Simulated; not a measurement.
# CH3NOSSi (charge +1): single-point calculation

CH3NOSSi, charge +1, multiplicity 2, computed with B3LYP/def2-SVP, UKS.

The geometry is that of the parent species in another charge or spin state. The geometry comes from this level: PBE0-D4/def2-TZVP.

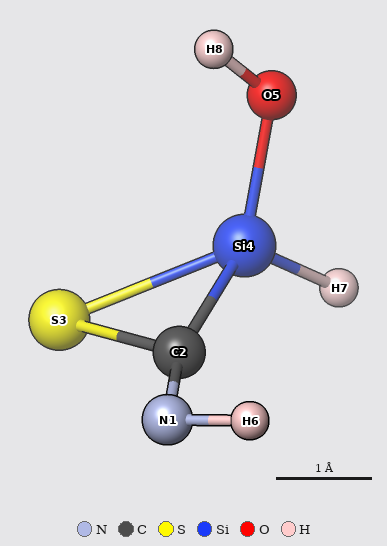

The input geometry (ball-and-stick view, seen at an oblique angle; atoms are numbered from 1 in the order of the input).

## Input
```yaml
crystal:
  periodic: [false, false, false]
  atoms:
    - {symbol: N, position_ang: [0.190900, 1.673800, 1.393300]}
    - {symbol: C, position_ang: [0.219800, 0.565600, 0.811600]}
    - {symbol: S, position_ang: [-0.007900, -1.092800, 1.554500]}
    - {symbol: Si, position_ang: [0.323000, -0.715300, -0.484600]}
    - {symbol: O, position_ang: [-0.831600, -0.972800, -1.603400]}
    - {symbol: H, position_ang: [0.347300, 2.431900, 0.729100]}
    - {symbol: H, position_ang: [1.597600, -1.091500, -1.118200]}
    - {symbol: H, position_ang: [-1.746800, -0.856000, -1.337900]}
basis:
  gaussian:
    orbitals: def2-SVP
total_charge: 1
output: {orbitals: {seedname: orbitals}}
accuracy: high
hamiltonian:
  xc: {name: B3LYP}
magnetization:
  spin_polarized: true
  initial_magnetization: 1
```

Run on 1 thread of Arm Neoverse V2, 24 GiB of memory available, shared host.

Run as:
```bash
dft run input.yaml --threads 1 --pin off --max-ram 2610MiB --events-out events.jsonl --progress --plain --runs-dir runs
```

## The program's output
```
Functional definition: B3LYP
  name "B3LYP"
  parameter a0 = 0.2
  parameter ax = 0.72
  parameter ac = 0.81
  exchange = (1 - a0 - ax)*slater_x + ax*b88_x + a0*exact_x
  correlation = (1 - ac)*vwn_rpa_c + ac*lyp_c
2022 factors; integrals over basis functions are off by at most 5.1e-8 eV
mean field evaluation 1: about -23297.7772 eV, gradient 6.8e1 eV
mean field evaluation 2: about -23177.8783 eV, gradient 1.5e2 eV
mean field evaluation 4: about -23312.0680 eV, gradient 3.6e1 eV
mean field evaluation 8: about -23318.3425 eV, gradient 1.2e0 eV
mean field evaluation 16: about -23318.6123 eV, gradient 1.2e-1 eV
mean field evaluation 32: about -23318.6142 eV, gradient 3.1e-5 eV
mean field -23318.61415833 eV, -856.9432643944 hartree, gradient 8.1e-8 eV, S^2 0.757017; 2 other end points of the search recorded, 0 dependent functions left out
reference -23318.61419630 eV, -856.9432657897 hartree; 27, 26 occupied and 66, 67 virtual orbitals, 2022 factors
Total energy: -23318.61419630 eV, -856.9432657897 hartree
```

## Summary

| quantity | value |
| --- | --- |
| outcome | converged |
| total energy | −856.943266 hartree |
| basis functions | 93 |
| ⟨S²⟩ | 0.757 |
| SCF solution under orbital rotations | stable |
| HOMO (either spin) | −13.41 eV |
| LUMO (either spin) | −11.35 eV |
| wall time | 29 s |
| peak memory | 0.48 GiB |
